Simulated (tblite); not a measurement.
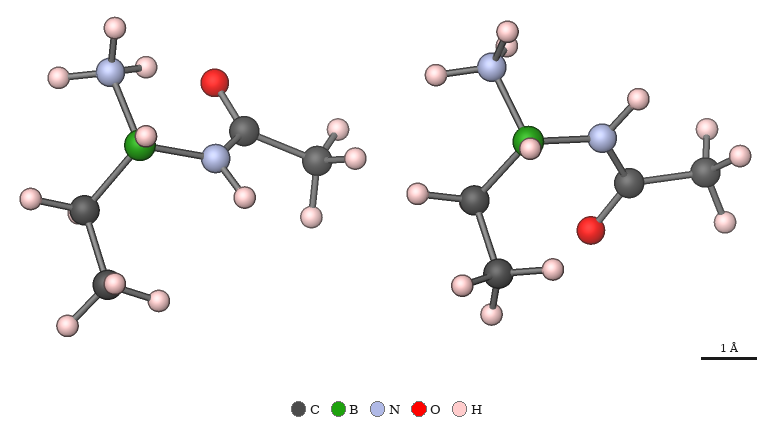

Two geometries of C₄H₁₃BN₂O, drawn at one scale. One is the start of a relaxation, the other its converged end. The picture is a ball-and-stick view, seen at a tilt.

All numbers below come from GFN2-xTB geometry optimisation, gas phase (tblite 0.8.0). 

Question: Which geometry has the lower energy?

Answer: The left one is the relaxed one. After 160 geometry steps the energy has fallen by 154.6 kJ/mol. The largest move after the best rigid fit is that of the O atom, 2.74 Å. By element the largest moves are O 2.74 Å, H 1.83 Å, C 0.96 Å, N 0.39 Å, B 0.12 Å. Among the contacts that change: C–N 1.421 → 1.321 Å, H–N 1.082 → 1.013 Å, B–N 1.488 → 1.547 Å, B–N 1.552 → 1.610 Å. Bond angles that change, for instance: B–N–H 110.9° → 101.5°, H–C–H 115.9° → 108.0°, C–C–B 106.4° → 113.9°. Groups turn about B–N by about 105°, C–C by about 90°, C–C by about 45°. Cost: 1.8 s on 1 thread of Arm Neoverse N1, on a shared host.
